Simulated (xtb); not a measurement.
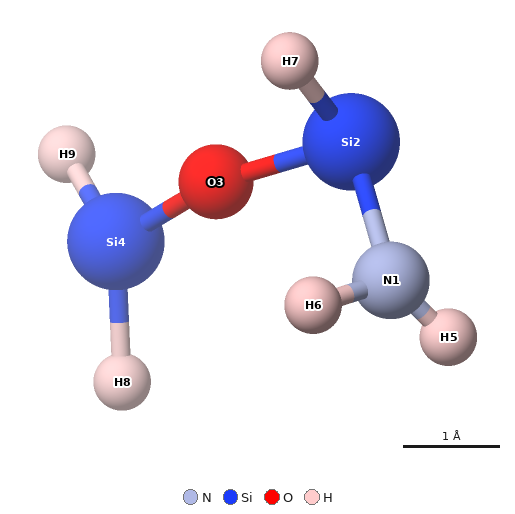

Fig. 1: The structure as given in the input (ball-and-stick view, seen at a tilt; atoms are numbered from 1 in the order of the input). Bond lengths as drawn: H–N 0.90 to 1.06 Å, H–Si 1.42 to 1.49 Å, N–Si 1.84 Å and O–Si 1.59 to 1.70 Å.

Geometry relaxation of Si2NH5O (part 1 of 3)

The run: geometry relaxation of Si2NH5O. Method and program: GFN2-xTB (xtb 6.7.1).

## Output
```
* xtb version 6.7.1
   ID    Z sym.   atoms
    1    7 N      1
    2   14 Si     2, 4
    3    8 O      3
    4    1 H      5-9

           -------------------------------------------------
          |                Calculation Setup                |
           -------------------------------------------------

          program call               : xtb geom.xyz -c 0 -o loose
          coordinate file            : geom.xyz
          omp threads                :                     1

           -------------------------------------------------
          |                 G F N 2 - x T B                 |
           -------------------------------------------------

      * Hamiltonian:
        H0-scaling (s, p, d)           1.850000    2.230000    2.230000
        zeta-weighting                 0.500000
      * Dispersion:
        s8                             2.700000
        a1                             0.520000
        a2                             5.000000
        s9                             5.000000
      * Repulsion:
        kExp                           1.500000    1.000000
        rExp                           1.000000
      * Coulomb:
        alpha                          2.000000
        third order                    shell-resolved
        anisotropic                    true
        a3                             3.000000
        a5                             4.000000
        cn-shift                       1.200000
        cn-exp                         4.000000
        max-rad                        5.000000

          ...................................................
          :                      SETUP                      :
          :.................................................:
          :  # basis functions                  33          :
          :  # atomic orbitals                  31          :
          :  # shells                           15          :
          :  # electrons                        24          :
          :  max. iterations                   250          :
          :  Hamiltonian                  GFN2-xTB          :
          :  restarted?                      false          :
          :  GBSA solvation                  false          :
          :  PC potential                    false          :
          :  electronic temp.          300.0000000     K    :
          :  accuracy                    1.0000000          :
          :  -> integral cutoff          0.2500000E+02      :
          :  -> integral neglect         0.1000000E-07      :
          :  -> SCF convergence          0.1000000E-05 Eh   :
          :  -> wf. convergence          0.1000000E-03 e    :
          :  Broyden damping             0.4000000          :
          :  net charge                          0          :
          :  unpaired electrons                  0          :
          ...................................................

 iter      E             dE          RMSdq      gap      omega  full diag
   1    -12.9226015 -0.129226E+02  0.105E+01    1.04       0.0  T
   2    -12.2734428  0.649159E+00  0.107E+01    2.29       1.0  T
   3    -12.8562991 -0.582856E+00  0.834E+00    2.05       1.0  T
   4    -13.0160005 -0.159701E+00  0.548E+00    1.07       1.0  T
   5    -13.0289208 -0.129204E-01  0.484E+00    0.99       1.0  T
   6    -13.0794134 -0.504926E-01  0.286E+00    0.61       1.0  T
   7    -13.0836392 -0.422580E-02  0.259E+00    0.61       1.0  T
   8    -13.0820185  0.162072E-02  0.261E+00    0.61       1.0  T
   9    -13.1006525 -0.186340E-01  0.234E-01    0.64       1.0  T
  10    -13.0998596  0.792914E-03  0.601E-01    0.66       1.0  T
  11    -13.1007306 -0.871030E-03  0.234E-01    0.65       1.0  T
  12    -13.1008755 -0.144926E-03  0.457E-02    0.65       1.0  T
  13    -13.1008796 -0.407266E-05  0.721E-03    0.65       4.6  T
  14    -13.1008792  0.438261E-06  0.137E-02    0.65       2.4  T
  15    -13.1008796 -0.468924E-06  0.186E-03    0.65      17.9  T
  16    -13.1008796  0.254346E-07  0.335E-03    0.65      10.0  T
  17    -13.1008796 -0.316432E-07  0.289E-04    0.65     115.3  T
  18    -13.1008796  0.986855E-09  0.643E-04    0.65      51.8  T

   *** convergence criteria satisfied after 18 iterations ***

         #    Occupation            Energy/Eh            Energy/eV
      -------------------------------------------------------------
         1        2.0000           -0.7464163             -20.3110
       ...           ...                  ...                  ...
         6        2.0000           -0.4792181             -13.0402
         7        2.0000           -0.4725141             -12.8578
         8        2.0000           -0.4655017             -12.6669
         9        2.0000           -0.4297963             -11.6954
        10        2.0000           -0.3888413             -10.5809
        11        2.0000           -0.3392695              -9.2320
        12        2.0000           -0.2784977              -7.5783 (HOMO)
        13        0.0000           -0.2547427              -6.9319 (LUMO)
        14                         -0.1751463              -4.7660
        15                         -0.1587800              -4.3206
        16                         -0.1466058              -3.9893
        17                         -0.1213033              -3.3008
       ...                                ...                  ...
        31                          0.9156899              24.9172
      -------------------------------------------------------------
                  HL-Gap            0.0237550 Eh            0.6464 eV
             Fermi-level           -0.2666202 Eh           -7.2551 eV

 SCC (total)                   0 d,  0 h,  0 min,  0.015 sec
 SCC setup                      ...        0 min,  0.000 sec (  0.805%)
 Dispersion                     ...        0 min,  0.000 sec (  0.346%)
 classical contributions        ...        0 min,  0.000 sec (  0.139%)
 integral evaluation            ...        0 min,  0.002 sec ( 12.821%)
 iterations                     ...        0 min,  0.009 sec ( 60.170%)
 molecular gradient             ...        0 min,  0.004 sec ( 23.641%)
 printout                       ...        0 min,  0.000 sec (  1.929%)

         :::::::::::::::::::::::::::::::::::::::::::::::::::::
         ::                     SUMMARY                     ::
         :::::::::::::::::::::::::::::::::::::::::::::::::::::
         :: total energy             -12.980923189618 Eh    ::
         :: gradient norm              0.235174899476 Eh/a0 ::
         :: HOMO-LUMO gap              0.646407038542 eV    ::
         ::.................................................::
         :: SCC energy               -13.100876093777 Eh    ::
         :: -> isotropic ES            0.050462909380 Eh    ::
         :: -> anisotropic ES         -0.000184536820 Eh    ::
         :: -> anisotropic XC          0.000679321815 Eh    ::
         :: -> dispersion             -0.005774375372 Eh    ::
         :: repulsion energy           0.119952904159 Eh    ::
         :: add. restraining           0.000000000000 Eh    ::
         :: total charge              -0.000000000000 e     ::
         :::::::::::::::::::::::::::::::::::::::::::::::::::::

      -----------------------------------------------------------
     |                   =====================                   |
     |                        A N C O P T                        |
     |                   =====================                   |
     |               Approximate Normal Coordinate               |
     |                Rational Function Optimizer                |
      -----------------------------------------------------------
      -----------------------------------------------------------
     |                   =====================                   |
     |                        A N C O P T                        |
     |                   =====================                   |
     |               Approximate Normal Coordinate               |
     |                Rational Function Optimizer                |
      -----------------------------------------------------------

          ...................................................
          :                      SETUP                      :
          :.................................................:
          :   optimization level             loose          :
          :   max. optcycles                   200          :
          :   ANC micro-cycles                  20          :
          :   degrees of freedom                21          :
          :.................................................:
          :   RF solver                   davidson          :
          :   write xtbopt.log                true          :
          :   linear?                        false          :
          :   energy convergence         0.5000000E-04 Eh   :
          :   grad. convergence          0.4000000E-02 Eh/α :
          :   maxmium RF displ.          1.0000000          :
          :   Hlow (freq-cutoff)         0.1000000E-01      :
          :   Hmax (freq-cutoff)         5.0000000          :
          :   S6 in model hess.         20.0000000          :
          ...................................................

generating ANC from exact Hessian ...
Using Lindh-Hessian (1995)
 Shifting diagonal of input Hessian by    1.0115828046479914E-002
 Lowest  eigenvalues of input Hessian
    0.000000    0.010000    0.000000    0.000000    0.000000    0.000000
    0.010180    0.000000    0.013997    0.019264    0.023989    0.028853
    0.035547    0.050173    0.069075    0.099687    0.111305    0.218587
 Highest eigenvalues
    0.610058    0.675905    0.795615    1.228009    1.718033    2.118209

........................................................................
.............................. CYCLE    1 ..............................
........................................................................

 iter      E             dE          RMSdq      gap      omega  full diag
   1    -13.1008796 -0.131009E+02  0.741E-05    0.65       0.0  T
   2    -13.1008796  0.765157E-09  0.461E-04    0.65      72.3  T
   3    -13.1008796 -0.771958E-09  0.538E-05    0.65     619.6  T
     SCC iter.                  ...        0 min,  0.002 sec
     gradient                   ...        0 min,  0.003 sec
 * total energy  :   -12.9809232 Eh     change       -0.1137536E-08 Eh
   gradient norm :     0.2351751 Eh/α   predicted     0.0000000E+00 (-100.00%)
   displ. norm   :     0.1897748 α      lambda       -0.3551264E-01
   maximum displ.:     0.1274546 α      in ANC's #20, #13, #10, ...

........................................................................
.............................. CYCLE    2 ..............................
........................................................................

 iter      E             dE          RMSdq      gap      omega  full diag
   1    -13.1072809 -0.131073E+02  0.769E-01    0.64       0.0  T
   2    -13.0842356  0.230453E-01  0.250E+00    0.79       1.0  T
   3    -13.1028380 -0.186024E-01  0.131E+00    0.63       1.0  T
   4    -13.1081610 -0.532307E-02  0.293E-01    0.65       1.0  T
   5    -13.1083081 -0.147101E-03  0.891E-02    0.66       1.0  T
   6    -13.1082401  0.679926E-04  0.153E-01    0.65       1.0  T
   7    -13.1083091 -0.689817E-04  0.362E-02    0.66       1.0  T
   8    -13.1083129 -0.379770E-05  0.135E-02    0.66       2.5  T
   9    -13.1083134 -0.482652E-06  0.234E-03    0.66      14.3  T
  10    -13.1083134 -0.108060E-07  0.462E-04    0.66      72.2  T
  11    -13.1083134 -0.721414E-10  0.298E-04    0.66     111.9  T
     SCC iter.                  ...        0 min,  0.006 sec
     gradient                   ...        0 min,  0.004 sec
 * total energy  :   -13.0019137 Eh     change       -0.2099050E-01 Eh
   gradient norm :     0.0607586 Eh/α   predicted    -0.1839580E-01 ( -12.36%)
   displ. norm   :     0.1443714 α      lambda       -0.5657010E-02
   maximum displ.:     0.0680146 α      in ANC's #6, #15, #14, ...

........................................................................
.............................. CYCLE    3 ..............................
........................................................................

 iter      E             dE          RMSdq      gap      omega  full diag
   1    -13.1174906 -0.131175E+02  0.613E-01    0.65       0.0  T
   2    -13.0938396  0.236510E-01  0.259E+00    0.79       1.0  T
   3    -13.1179519 -0.241123E-01  0.402E-01    0.65       1.0  T
   4    -13.1183157 -0.363807E-03  0.237E-01    0.67       1.0  T
   5    -13.1184170 -0.101313E-03  0.789E-02    0.66       1.0  T
   6    -13.1183725  0.445225E-04  0.131E-01    0.66       1.0  T
   7    -13.1184234 -0.509571E-04  0.245E-02    0.66       1.4  T
   8    -13.1184251 -0.165471E-05  0.332E-03    0.66      10.0  T
   9    -13.1184250  0.106810E-06  0.621E-03    0.66       5.4  T
  10    -13.1184251 -0.973720E-07  0.244E-03    0.66      13.7  T
  11    -13.1184251 -0.178825E-07  0.410E-04    0.66      81.4  T
  12    -13.1184251 -0.480805E-09  0.827E-05    0.66     403.2  T
     SCC iter.                  ...        0 min,  0.006 sec
     gradient                   ...        0 min,  0.004 sec
 * total energy  :   -13.0053378 Eh     change       -0.3424149E-02 Eh
   gradient norm :     0.0170229 Eh/α   predicted    -0.2887460E-02 ( -15.67%)
   displ. norm   :     0.0775162 α      lambda       -0.7419437E-03
   maximum displ.:     0.0403472 α      in ANC's #6, #14, #7, ...

........................................................................
.............................. CYCLE    4 ..............................
........................................................................

 iter      E             dE          RMSdq      gap      omega  full diag
   1    -13.1193383 -0.131193E+02  0.155E-01    0.66       0.0  T
   2    -13.1192109  0.127395E-03  0.247E-01    0.67       1.0  T
   3    -13.1193297 -0.118758E-03  0.954E-02    0.66       1.0  T
   4    -13.1191883  0.141375E-03  0.228E-01    0.67       1.0  T
   5    -13.1193452 -0.156886E-03  0.380E-02    0.66       1.0  T
   6    -13.1193488 -0.363082E-05  0.656E-03    0.66       5.1  T
   7    -13.1193485  0.318450E-06  0.114E-02    0.66       2.9  T
   8    -13.1193489 -0.376107E-06  0.196E-03    0.66      17.0  T
   9    -13.1193489 -0.972111E-08  0.321E-04    0.66     103.8  T
  10    -13.1193489 -0.173319E-09  0.943E-05    0.66     353.5  T
     SCC iter.                  ...        0 min,  0.005 sec
     gradient                   ...        0 min,  0.004 sec
 * total energy  :   -13.0057927 Eh     change       -0.4548233E-03 Eh
   gradient norm :     0.0072216 Eh/α   predicted    -0.3732023E-03 ( -17.95%)
   displ. norm   :     0.0364783 α      lambda       -0.1559571E-03
   maximum displ.:     0.0211216 α      in ANC's #14, #13, #7, ...

........................................................................
.............................. CYCLE    5 ..............................
........................................................................

 iter      E             dE          RMSdq      gap      omega  full diag
   1    -13.1192708 -0.131193E+02  0.188E-01    0.67       0.0  T
   2    -13.1165413  0.272956E-02  0.866E-01    0.64       1.0  T
   3    -13.1190411 -0.249988E-02  0.313E-01    0.67       1.0  T
   4    -13.1193244 -0.283224E-03  0.384E-02    0.66       1.0  T
   5    -13.1193181  0.624311E-05  0.549E-02    0.67       1.0  T
   6    -13.1193270 -0.891849E-05  0.430E-03    0.66       7.8  T
   7    -13.1193270  0.892778E-08  0.394E-03    0.66       8.5  T
   8    -13.1193271 -0.409519E-07  0.194E-04    0.66     172.0  T
   9    -13.1193271  0.100107E-09  0.246E-04    0.66     135.3  T
     SCC iter.                  ...        0 min,  0.005 sec
     gradient                   ...        0 min,  0.004 sec
 * total energy  :   -13.0058903 Eh     change       -0.9766720E-04 Eh
   gradient norm :     0.0035656 Eh/α   predicted    -0.7808380E-04 ( -20.05%)
   displ. norm   :     0.0184622 α      lambda       -0.3124335E-04
   maximum displ.:     0.0101825 α      in ANC's #3, #14, #13, ...

........................................................................
.............................. CYCLE    6 ..............................
........................................................................
```

Cost: the xtb run behind this (9 atoms in its input) took 0.16 s on one thread of Intel Xeon at 2.5 GHz (Skylake/Cascade Lake). The command was `xtb geom.xyz -c 0 -o loose | tee xtb.out`. The host was shared, so the time is rough.
